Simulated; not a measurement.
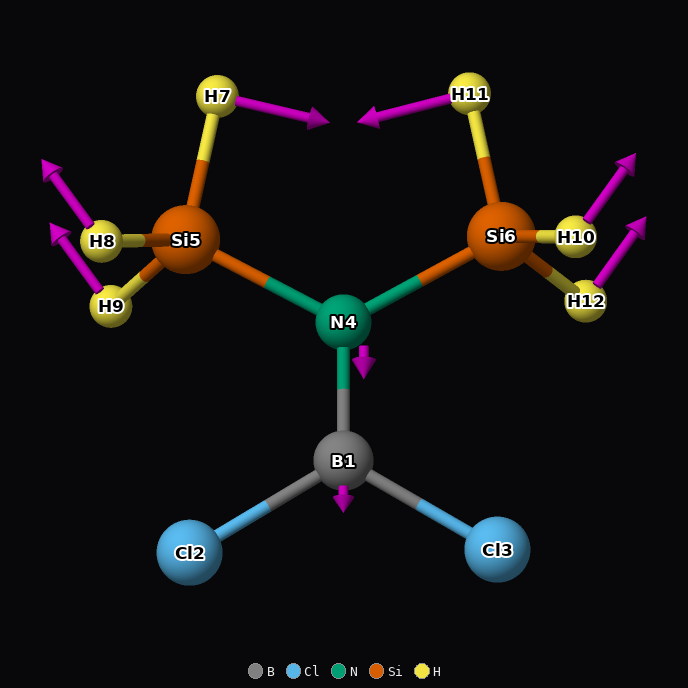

The arrows show one normal mode. Harmonic vibrations computed with RKS PBE0-D4/def2-TZVP at a stationary point of the same level.

Q: Estimate its harmonic wavenumber.

A: 659 cm⁻¹; it is mode 12 of 30 counted from the lowest.

The PBE0-D4/def2-TZVP vibrational analysis behind this (12 atoms in its input) needed 54 s of wall time on one NVIDIA H100 GPU, with 4 threads of AMD EPYC 7R13. The host and GPU were shared with other jobs. The program was a development build.
